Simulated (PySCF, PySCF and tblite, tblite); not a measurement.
# C5H9NS: a path driven as rotation about a bond, and NMR exchange, part 2 of 2

PySCF and tblite. Atoms count from 0.

## 9. The path in numbers

Job settings and geometry (Å):

```
{"job": {"smiles": "CN(C)C=CC=S", "charge": 0, "mult": 1, "motion": "rotation", "what": "diene or enone", "atoms": [4, 5], "drives": [{"terms": [["t", [3, 4, 5, 6], 0.25], ["t", [3, 4, 5, 15], 0.25], ["t", [14, 4, 5, 6], 0.25], ["t", [14, 4, 5, 15], 0.25]], "by": 180, "n": 12}], "study": "path", "level": {"kind": "nmr", "xc": "BP86", "basis": "pcSseg-1", "solvent": "chloroform"}, "fields": [60, 300, 360], "first": 1, "seed": 898, "kind": "path"}, "charge": 0, "multiplicity": 1}
C     -0.520293    -1.219046     0.536309
N     -0.742622     0.122666     0.063476
C     -2.121718     0.490858    -0.129351
C      0.244803     0.986546    -0.224465
C      1.601105     0.820887    -0.267731
C      2.388331    -0.339358    -0.199922
S      4.033989    -0.298940    -0.238331
H     -0.328388    -1.912844    -0.287633
H     -1.406978    -1.559071     1.071212
H      0.327094    -1.234462     1.221064
H     -2.676478     0.394487     0.808174
H     -2.588970    -0.160250    -0.873907
H     -2.197789     1.519112    -0.474885
H     -0.117623     1.986781    -0.430804
H      2.168592     1.730499    -0.415315
H      1.929349    -1.318923    -0.169301
```

Output:

```text
stationary points (kcal/mol above the start)
  n  kind          group   xTB      DFT    lowest mode
  0  minimum      C1       0.00     0.00      60.8
  1  saddle       C1      13.38    21.33    -369.5
  2  minimum      C1       0.37     2.27      67.2

GFN2-xTB energies: T/K, barrier G, reaction G (kcal/mol), k forward, k back (1/s)
 150.00    11.95     0.38   1.22e-05   4.43e-05
 200.00    11.98     0.45      0.337       1.04
 250.00    12.02     0.51        162        454
 298.15    12.06     0.57   8.93e+03   2.34e+04
 350.00    12.11     0.63   1.99e+05   4.91e+05
 400.00    12.17     0.68   1.87e+06   4.42e+06
 500.00    12.29     0.77   4.43e+07   9.65e+07

BP86/pcSseg-1 + D3(BJ), IEF-PCM chloroform energies: T/K, barrier G, reaction G (kcal/mol), k forward, k back (1/s)
 150.00    19.89     2.28   3.25e-17   6.78e-14
 200.00    19.93     2.34   7.02e-10   2.55e-07
 250.00    19.97     2.41   1.83e-05    0.00233
 298.15    20.01     2.47     0.0134       0.86
 350.00    20.06     2.52       2.17         82
 400.00    20.11     2.58       85.4   2.19e+03
 500.00    20.23     2.67   1.49e+04   2.19e+05
```

Barriers by level (kcal/mol; entropies in cal/(mol K)). Zero-point and thermal terms come from xTB in every row. ΔG‡ leaves symmetry out; the rate counts one path; effective ΔG‡, where given, is the barrier that would give that rate by Eyring's equation alone:

```
                                     level    ΔE‡  with zero-point    ΔH‡   ΔS‡  ΔG‡ (298 K)  ΔE of reaction  k at 298 K (1/s)  effective ΔG‡
                                  GFN2-xTB  13.38            11.88  11.69  -1.3        12.06            0.37           8.9e+03          12.06
BP86/pcSseg-1 + D3(BJ), IEF-PCM chloroform  21.33            19.83  19.63  -1.3        20.01            2.27             0.013          20.01
```

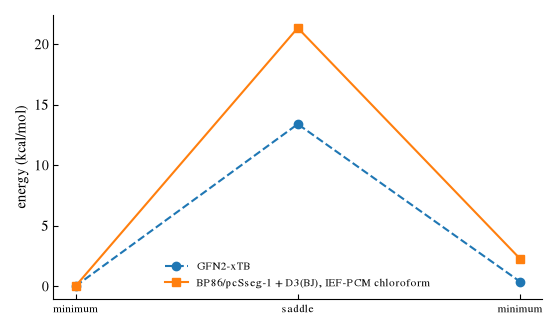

The xTB stationary points, at both levels.

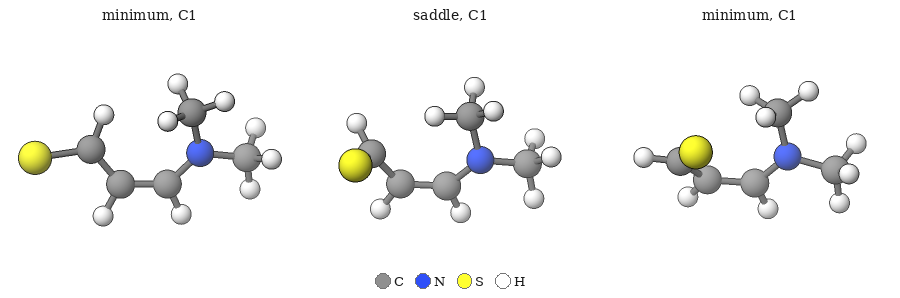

The stationary points in order.

Sites that the driver pairs across this motion, and where their lines would merge (no couplings; faster rotations or exchange between molecules can average them sooner):

```
nucleus        sites: shielding (ppm)  proton frequency (MHz)  spread (Hz)  coalescence (K)  lines at 298 K
    ¹³C      C3: 39.7; C3 (end): 31.5                     360          748        not given               –
    ¹³C    C5: -29.8; C5 (end): -21.7                     360          737        not given               –
    ¹³C    C0: 138.6; C0 (end): 132.2                     360          582        not given               –
    ¹³C      C4: 57.5; C4 (end): 62.7                     360          466        not given               –
     ¹H  H15: 21.34; H15 (end): 22.02                     360          244        not given               –
     ¹H  H13: 25.33; H13 (end): 24.72                     360          219        not given               –
    ¹³C    C2: 132.1; C2 (end): 133.7                     360          140        not given               –
    ¹⁵N    N1: 120.0; N1 (end): 116.6                     360          122        not given               –
```

A dash: the driver gave no coalescence for this row (it judged the minor form too scarce).

Rows that set an atom against itself at the end compare its shielding in the two forms.

## 10. Shieldings, start: BP86/pcSseg-1 in cyclohexane

Job settings and geometry (Å):

```
{"job": {"kind": "nmr", "xc": "BP86", "basis": "pcSseg-1", "solvent": "cyclohexane", "pop": false}, "charge": 0, "multiplicity": 1}
C     -0.520293    -1.219046     0.536309
N     -0.742622     0.122666     0.063476
C     -2.121718     0.490858    -0.129351
C      0.244803     0.986546    -0.224465
C      1.601105     0.820887    -0.267731
C      2.388331    -0.339358    -0.199922
S      4.033989    -0.298940    -0.238331
H     -0.328388    -1.912844    -0.287633
H     -1.406978    -1.559071     1.071212
H      0.327094    -1.234462     1.221064
H     -2.676478     0.394487     0.808174
H     -2.588970    -0.160250    -0.873907
H     -2.197789     1.519112    -0.474885
H     -0.117623     1.986781    -0.430804
H      2.168592     1.730499    -0.415315
H      1.929349    -1.318923    -0.169301
```

Output:

```text
coarse grid: 13696 points
cycle   1  E = -648.7166155251  dE =  7.216e-01  |g| = 5.140e-01  |ddm| = 3.712e+00
cycle   2  E = -648.4632023135  dE =  2.534e-01  |g| = 1.051e+00  |ddm| = 1.912e+00
cycle   3  E = -648.7676449528  dE = -3.044e-01  |g| = 3.380e-01  |ddm| = 1.507e+00
cycle   4  E = -648.7980602044  dE = -3.042e-02  |g| = 9.921e-02  |ddm| = 4.898e-01
cycle   5  E = -648.8005870224  dE = -2.527e-03  |g| = 5.965e-02  |ddm| = 2.193e-01
cycle   6  E = -648.8016003612  dE = -1.013e-03  |g| = 1.467e-02  |ddm| = 8.037e-02
cycle   7  E = -648.8016471602  dE = -4.680e-05  |g| = 6.602e-03  |ddm| = 1.803e-02
cycle   8  E = -648.8016584070  dE = -1.125e-05  |g| = 1.042e-03  |ddm| = 7.281e-03
cycle   9  E = -648.8016586941  dE = -2.872e-07  |g| = 2.871e-04  |ddm| = 1.303e-03
final grid: 127128 points
cycle  10  E = -648.8601768259  dE = -5.668e-05  |g| = 6.201e-03  |ddm| = 4.751e-02
cycle  11  E = -648.8601400847  dE =  3.674e-05  |g| = 1.228e-02  |ddm| = 1.750e-02
cycle  12  E = -648.8601791564  dE = -3.907e-05  |g| = 4.673e-03  |ddm| = 1.938e-02
cycle  13  E = -648.8601864311  dE = -7.275e-06  |g| = 5.533e-04  |ddm| = 6.186e-03
cycle  14  E = -648.8601865688  dE = -1.376e-07  |g| = 3.230e-04  |ddm| = 9.943e-04
cycle  15  E = -648.8601865943  dE = -2.560e-08  |g| = 9.965e-05  |ddm| = 3.789e-04
cycle  16  E = -648.8601865966  dE = -2.252e-09  |g| = 4.274e-05  |ddm| = 1.150e-04
cycle  17  E = -648.8601865972  dE = -5.555e-10  |g| = 1.095e-05  |ddm| = 6.221e-05
converged SCF energy = -648.8601865972

GIAO shielding tensors (ppm)
atom      isotropic    diamagn.    paramagn.     s11        s22        s33       span
  0 C      138.873     249.551    -110.678    117.164    124.764    174.692     57.529
  1 N      130.678     330.784    -200.106     43.772    164.230    184.033    140.262
  2 C      132.328     245.719    -113.392     97.031    118.905    181.046     84.015
  3 C       42.649     255.490    -212.841    -48.142     63.246    112.843    160.985
  4 C       57.810     252.882    -195.072    -32.740     87.008    119.163    151.903
  5 C      -32.065     253.575    -285.641   -160.991    -85.642    150.436    311.427
  6 S     -273.765    1055.569   -1329.335  -1321.025   -126.878    626.606   1947.631
  7 H       28.156      31.177      -3.021     24.838     25.605     34.024      9.186
  8 H       28.740      30.568      -1.828     24.473     28.009     33.738      9.265
  9 H       27.985      31.979      -3.994     24.540     26.886     32.530      7.989
 10 H       28.409      28.942      -0.532     24.846     26.256     34.126      9.280
 11 H       28.237      28.964      -0.728     24.531     26.066     34.113      9.582
 12 H       28.537      29.702      -1.164     24.993     27.228     33.391      8.398
 13 H       25.586      32.513      -6.928     21.762     24.339     30.657      8.895
 14 H       25.329      31.194      -5.865     22.968     23.915     29.103      6.135
 15 H       21.105      32.296     -11.192     15.411     18.506     29.397     13.987
```

Wall time 16 s (1 thread of INTEL XEON PLATINUM 8581C at 2.10GHz, shared host); peak memory 0.73 GiB.

Key values: HOMO -4.57 eV, LUMO -2.56 eV; dipole 9.18 D.

## 11. Single-point energy, saddle of leg 1: BP86/pcSseg-1 in cyclohexane

Job settings and geometry (Å):

```
{"job": {"kind": "sp", "xc": "BP86", "basis": "pcSseg-1", "solvent": "cyclohexane", "pop": false}, "charge": 0, "multiplicity": 1}
C     -0.465834    -1.206419     0.476547
N     -0.702402     0.189298     0.214922
C     -2.095891     0.523546     0.057387
C      0.232026     0.978506    -0.393555
C      1.545309     0.777551    -0.558442
C      2.394420    -0.330332    -0.139072
S      3.161678    -0.418094     1.290768
H     -0.821086    -1.837737    -0.348840
H     -0.992254    -1.498978     1.386946
H      0.596464    -1.383146     0.618412
H     -2.645054     0.192687     0.940660
H     -2.537763     0.037331    -0.822928
H     -2.216617     1.600152    -0.040398
H     -0.173973     1.914563    -0.754504
H      2.108721     1.563125    -1.047590
H      2.612257    -1.102053    -0.880314
```

Output:

```text
coarse grid: 13696 points
cycle   1  E = -648.7026496829  dE =  7.104e-01  |g| = 4.893e-01  |ddm| = 3.708e+00
cycle   2  E = -648.6491497872  dE =  5.350e-02  |g| = 6.649e-01  |ddm| = 1.153e+00
cycle   3  E = -648.7638448012  dE = -1.147e-01  |g| = 1.559e-01  |ddm| = 7.364e-01
cycle   4  E = -648.7688706207  dE = -5.026e-03  |g| = 7.177e-02  |ddm| = 2.082e-01
cycle   5  E = -648.7700276028  dE = -1.157e-03  |g| = 2.701e-02  |ddm| = 8.553e-02
cycle   6  E = -648.7702069057  dE = -1.793e-04  |g| = 1.084e-02  |ddm| = 3.428e-02
cycle   7  E = -648.7702380588  dE = -3.115e-05  |g| = 2.737e-03  |ddm| = 1.395e-02
cycle   8  E = -648.7702396971  dE = -1.638e-06  |g| = 8.049e-04  |ddm| = 2.858e-03
final grid: 127128 points
cycle   9  E = -648.8283587868  dE = -4.634e-05  |g| = 5.946e-03  |ddm| = 3.141e-02
cycle  10  E = -648.8283353838  dE =  2.340e-05  |g| = 1.064e-02  |ddm| = 1.462e-02
cycle  11  E = -648.8283639929  dE = -2.861e-05  |g| = 3.648e-03  |ddm| = 1.290e-02
cycle  12  E = -648.8283678962  dE = -3.903e-06  |g| = 4.758e-04  |ddm| = 3.787e-03
cycle  13  E = -648.8283679255  dE = -2.936e-08  |g| = 3.538e-04  |ddm| = 8.251e-04
cycle  14  E = -648.8283679560  dE = -3.051e-08  |g| = 6.596e-05  |ddm| = 3.493e-04
cycle  15  E = -648.8283679570  dE = -1.013e-09  |g| = 2.509e-05  |ddm| = 8.501e-05
cycle  16  E = -648.8283679572  dE = -1.399e-10  |g| = 6.096e-06  |ddm| = 2.400e-05
converged SCF energy = -648.8283679572
```

Wall time 8.8 s (1 thread of INTEL XEON PLATINUM 8581C at 2.10GHz, shared host); peak memory 0.7 GiB.

Key values: HOMO -4.66 eV, LUMO -3.22 eV; dipole 4.13 D.

## 12. Shieldings, end: BP86/pcSseg-1 in cyclohexane

Job settings and geometry (Å):

```
{"job": {"kind": "nmr", "xc": "BP86", "basis": "pcSseg-1", "solvent": "cyclohexane", "pop": false}, "charge": 0, "multiplicity": 1}
C     -0.482540    -1.277870     0.322047
N     -0.721535     0.100746     0.013774
C     -2.016862     0.616501     0.370839
C      0.178668     0.871986    -0.600513
C      1.513195     0.629441    -0.820355
C      2.416217    -0.170088    -0.107956
S      2.290607    -0.702817     1.452721
H      0.114158    -1.729794    -0.471843
H     -1.433551    -1.799980     0.406948
H      0.087257    -1.397997     1.254239
H     -2.157040     0.557024     1.453156
H     -2.807647     0.035039    -0.111403
H     -2.109720     1.657197     0.067684
H     -0.237977     1.770085    -1.045499
H      1.958163     1.216061    -1.616289
H      3.379505    -0.333857    -0.584471
```

Output:

```text
coarse grid: 13696 points
cycle   1  E = -648.7167808237  dE =  7.424e-01  |g| = 5.112e-01  |ddm| = 3.701e+00
cycle   2  E = -648.5055724244  dE =  2.112e-01  |g| = 9.968e-01  |ddm| = 1.768e+00
cycle   3  E = -648.7676974223  dE = -2.621e-01  |g| = 3.230e-01  |ddm| = 1.393e+00
cycle   4  E = -648.7956900057  dE = -2.799e-02  |g| = 7.957e-02  |ddm| = 4.227e-01
cycle   5  E = -648.7971560363  dE = -1.466e-03  |g| = 4.426e-02  |ddm| = 1.489e-01
cycle   6  E = -648.7976579482  dE = -5.019e-04  |g| = 1.176e-02  |ddm| = 5.942e-02
cycle   7  E = -648.7976815826  dE = -2.363e-05  |g| = 7.217e-03  |ddm| = 1.937e-02
cycle   8  E = -648.7976966240  dE = -1.504e-05  |g| = 8.906e-04  |ddm| = 8.611e-03
cycle   9  E = -648.7976967933  dE = -1.693e-07  |g| = 3.682e-04  |ddm| = 1.383e-03
final grid: 127128 points
cycle  10  E = -648.8557903652  dE = -4.944e-05  |g| = 5.983e-03  |ddm| = 3.326e-02
cycle  11  E = -648.8557635189  dE =  2.685e-05  |g| = 1.117e-02  |ddm| = 1.509e-02
cycle  12  E = -648.8557956009  dE = -3.208e-05  |g| = 3.450e-03  |ddm| = 1.569e-02
cycle  13  E = -648.8557995358  dE = -3.935e-06  |g| = 5.362e-04  |ddm| = 4.977e-03
cycle  14  E = -648.8557996098  dE = -7.409e-08  |g| = 3.135e-04  |ddm| = 8.702e-04
cycle  15  E = -648.8557996356  dE = -2.575e-08  |g| = 1.011e-04  |ddm| = 4.088e-04
cycle  16  E = -648.8557996379  dE = -2.280e-09  |g| = 4.305e-05  |ddm| = 1.133e-04
cycle  17  E = -648.8557996384  dE = -5.700e-10  |g| = 8.278e-06  |ddm| = 5.906e-05
converged SCF energy = -648.8557996384

GIAO shielding tensors (ppm)
atom      isotropic    diamagn.    paramagn.     s11        s22        s33       span
  0 C      132.560     249.177    -116.616    103.900    126.718    167.063     63.162
  1 N      124.218     329.453    -205.235     43.088    124.739    204.826    161.738
  2 C      133.929     245.589    -111.660     99.984    118.855    182.949     82.965
  3 C       33.284     255.059    -221.775    -52.284     35.037    117.098    169.382
  4 C       63.509     255.674    -192.165    -37.851     85.006    143.371    181.221
  5 C      -24.398     254.580    -278.978   -145.795    -75.542    148.142    293.937
  6 S     -266.457    1058.737   -1325.194  -1409.499    -57.833    667.961   2077.460
  7 H       30.092      31.672      -1.580     25.404     27.591     37.283     11.879
  8 H       28.437      30.630      -2.193     23.912     28.164     33.235      9.323
  9 H       27.141      29.749      -2.608     22.459     25.695     33.268     10.809
 10 H       28.347      28.654      -0.307     23.697     26.611     34.733     11.036
 11 H       28.283      28.712      -0.430     24.846     25.665     34.337      9.490
 12 H       28.627      29.372      -0.745     24.718     27.172     33.991      9.273
 13 H       24.952      31.946      -6.994     20.784     25.266     28.805      8.021
 14 H       25.254      30.354      -5.101     22.847     25.080     27.835      4.988
 15 H       21.832      27.715      -5.882     18.779     20.007     26.711      7.933
```

It took 17 s on 1 thread of INTEL XEON PLATINUM 8581C at 2.10GHz, shared host; peak memory 0.7 GiB.

In short: HOMO -4.55 eV, LUMO -2.51 eV; dipole 6.39 D.

## 13. Second level: BP86/pcSseg-1 + D3(BJ), IEF-PCM cyclohexane

Job settings and geometry (Å):

```
{"job": {"smiles": "CN(C)C=CC=S", "charge": 0, "mult": 1, "motion": "rotation", "what": "diene or enone", "atoms": [4, 5], "drives": [{"terms": [["t", [3, 4, 5, 6], 0.25], ["t", [3, 4, 5, 15], 0.25], ["t", [14, 4, 5, 6], 0.25], ["t", [14, 4, 5, 15], 0.25]], "by": 180, "n": 12}], "study": "path", "level": {"kind": "nmr", "xc": "BP86", "basis": "pcSseg-1", "solvent": "cyclohexane", "wide": true}, "fields": [60, 300, 360], "first": 1, "seed": 898, "kind": "pathvar"}, "charge": 0, "multiplicity": 1}
C     -0.520293    -1.219046     0.536309
N     -0.742622     0.122666     0.063476
C     -2.121718     0.490858    -0.129351
C      0.244803     0.986546    -0.224465
C      1.601105     0.820887    -0.267731
C      2.388331    -0.339358    -0.199922
S      4.033989    -0.298940    -0.238331
H     -0.328388    -1.912844    -0.287633
H     -1.406978    -1.559071     1.071212
H      0.327094    -1.234462     1.221064
H     -2.676478     0.394487     0.808174
H     -2.588970    -0.160250    -0.873907
H     -2.197789     1.519112    -0.474885
H     -0.117623     1.986781    -0.430804
H      2.168592     1.730499    -0.415315
H      1.929349    -1.318923    -0.169301
```

Output:

```text
stationary points (kcal/mol above the start)
  n  kind          group   xTB      DFT    lowest mode
  0  minimum      C1       0.00     0.00      60.8
  1  saddle       C1      13.38    19.34    -369.5
  2  minimum      C1       0.37     1.34      67.2

GFN2-xTB energies: T/K, barrier G, reaction G (kcal/mol), k forward, k back (1/s)
 150.00    11.95     0.38   1.22e-05   4.43e-05
 200.00    11.98     0.45      0.337       1.04
 250.00    12.02     0.51        162        454
 298.15    12.06     0.57   8.93e+03   2.34e+04
 350.00    12.11     0.63   1.99e+05   4.91e+05
 400.00    12.17     0.68   1.87e+06   4.42e+06
 500.00    12.29     0.77   4.43e+07   9.65e+07

BP86/pcSseg-1 + D3(BJ), IEF-PCM chloroform energies: T/K, barrier G, reaction G (kcal/mol), k forward, k back (1/s)
 150.00    19.89     2.28   3.25e-17   6.78e-14
 200.00    19.93     2.34   7.02e-10   2.55e-07
 250.00    19.97     2.41   1.83e-05    0.00233
 298.15    20.01     2.47     0.0134       0.86
 350.00    20.06     2.52       2.17         82
 400.00    20.11     2.58       85.4   2.19e+03
 500.00    20.23     2.67   1.49e+04   2.19e+05

BP86/pcSseg-1 + D3(BJ), IEF-PCM cyclohexane energies: T/K, barrier G, reaction G (kcal/mol), k forward, k back (1/s)
 150.00    17.90     1.36   2.56e-14   2.42e-12
 200.00    17.94     1.42   1.04e-07   3.74e-06
 250.00    17.98     1.49      0.001       0.02
 298.15    18.02     1.54      0.384        5.2
 350.00    18.07     1.60       37.9        380
 400.00    18.13     1.65   1.04e+03   8.36e+03
 500.00    18.25     1.75    1.1e+05    6.4e+05
```

Barriers by level (kcal/mol; entropies in cal/(mol K)). Zero-point and thermal terms come from xTB in every row. ΔG‡ leaves symmetry out; the rate counts one path; effective ΔG‡, where given, is the barrier that would give that rate by Eyring's equation alone:

```
                                      level    ΔE‡  with zero-point    ΔH‡   ΔS‡  ΔG‡ (298 K)  ΔE of reaction  k at 298 K (1/s)  effective ΔG‡
                                   GFN2-xTB  13.38            11.88  11.69  -1.3        12.06            0.37           8.9e+03          12.06
 BP86/pcSseg-1 + D3(BJ), IEF-PCM chloroform  21.33            19.83  19.63  -1.3        20.01            2.27             0.013          20.01
BP86/pcSseg-1 + D3(BJ), IEF-PCM cyclohexane  19.34            17.84  17.64  -1.3        18.02            1.34              0.38          18.02
```

## 14. Results

This closing draws on all 2 parts.

| quantity | value |
| --- | --- |
| barrier (BP86/pcSseg-1 + D3(BJ), IEF-PCM chloroform) | ΔE‡ 21.3, ΔG‡(298 K) 20.0 kcal/mol |
| barrier (GFN2-xTB) | ΔE‡ 13.4 kcal/mol |
| rate at 298 K | 0.013 s⁻¹ |
| end of the path | 2.3 kcal/mol from the start |

What this shows: The barrier is 21.3 kcal/mol at the DFT level (xTB: 13.4); with thermal terms and the count of paths the DFT value gives a rate of 0.013 s⁻¹ at 298 K. An error of 1.4 kcal/mol changes that rate tenfold. BP86/pcSseg-1 + D3(BJ), IEF-PCM cyclohexane moves the barrier from 21.3 to 19.3 kcal/mol.

Hardware for the timed runs behind this: one thread of Intel Xeon Platinum 8581C. The machines were shared with other jobs.
